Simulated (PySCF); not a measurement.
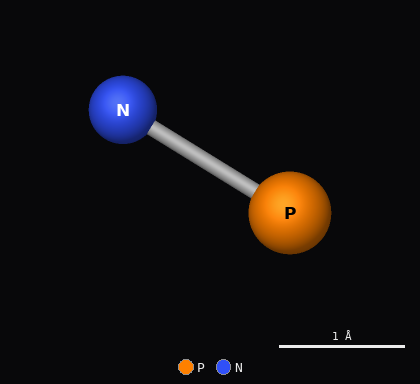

A diatomic species, drawn at its TPSSh/aug-cc-pVDZ-DK/X2C (UKS) bond length. The species has charge −1 and is a spin doublet. Singly occupied orbitals: π↑. Program: PySCF 2.14.0; spin-free X2C-1e, Gaussian nucleus.

Give the equilibrium distance, the harmonic wavenumber and the dissociation energy to ground-configuration atoms with BP86/aug-cc-pVDZ-DK/X2C (UKS); PBE/aug-cc-pVDZ-DK/X2C (UKS); TPSSh/aug-cc-pVDZ-DK/X2C (UKS); wB97X/aug-cc-pVDZ-DK/X2C (UKS).

The species is PN⁻.

| level | r_e (Å) | ω_e (cm⁻¹) | D_e (eV) |
| --- | --- | --- | --- |
| BP86/aug-cc-pVDZ-DK/X2C (UKS) | 1.579 | 1078 | 5.89 |
| PBE/aug-cc-pVDZ-DK/X2C (UKS) | 1.579 | 1084 | 5.88 |
| TPSSh/aug-cc-pVDZ-DK/X2C (UKS) | 1.571 | 1112 | 5.20 |
| wB97X/aug-cc-pVDZ-DK/X2C (UKS) | 1.554 | 1194 | 5.17 |
